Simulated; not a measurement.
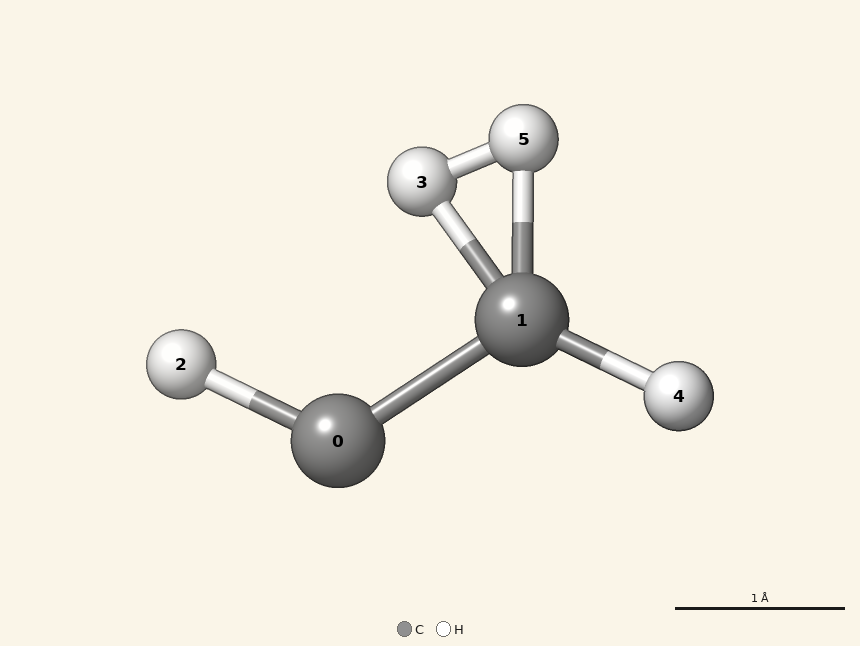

Starting geometry of the run. Atoms are numbered from 0, in the order of the input.

The calculation was set up as follows.

```yaml
crystal:
  periodic: [false, false, false]
  atoms:
    - {symbol: C, position_ang: [-0.087439, -0.639943, -0.142816]}
    - {symbol: C, position_ang: [0.087493, 0.639939, 0.142808]}
    - {symbol: H, position_ang: [0.031976, -1.412735, 0.608942]}
    - {symbol: H, position_ang: [0.270024, 0.301971, 1.130765]}
    - {symbol: H, position_ang: [-0.032096, 1.412742, -0.608911]}
    - {symbol: H, position_ang: [0.357506, 0.969092, 1.140485]}
basis:
  gaussian: {orbitals: def2-SVP}
hamiltonian: {xc: pbe, dispersion: d4}
relax: {f_tol: 0.03, max_steps: 250}
```

Command:

```sh
dft run in.yaml --threads 2 --pin off --events-out ev --progress --plain --max-ram 4352MiB
```

Output (its end):

```
mean field -2133.68629538 eV, -78.4115250907 hartree, gradient 2.0e-5 eV, S^2 0.000000; 1 other end points of the search recorded, 0 dependent functions left out
the calculation of the forces begins
reference -2133.68631880 eV, -78.4115259515 hartree; 8, 8 occupied and 40, 40 virtual orbitals, 548 factors
Total energy: -2133.73817625 eV, -78.4134316777 hartree
Atom 0 at    -0.203104    -0.379398     0.448244 Å, force    -0.009629    -0.020964     0.002470 eV/Å
Atom 1 at     0.412204     0.803114     0.308817 Å, force     0.010066     0.020707    -0.002236 eV/Å
Atom 2 at     0.340990    -1.280827     0.775370 Å, force    -0.003273     0.000256    -0.000056 eV/Å
Atom 3 at    -1.279296    -0.500995     0.241714 Å, force     0.002310    -0.001527     0.000272 eV/Å
Atom 4 at    -0.131671     1.704570    -0.018584 Å, force     0.002642    -0.000130     0.001152 eV/Å
Atom 5 at     1.488341     0.924602     0.515712 Å, force    -0.002117     0.001658    -0.001603 eV/Å
Dipole moment:     0.000004    -0.000002     0.000006 e Å
```

Run time: the calculation behind this (6 atoms in its input) took 10 s of wall time on 2 threads of Arm Neoverse V1. The host was shared with other jobs. The program was a development build.
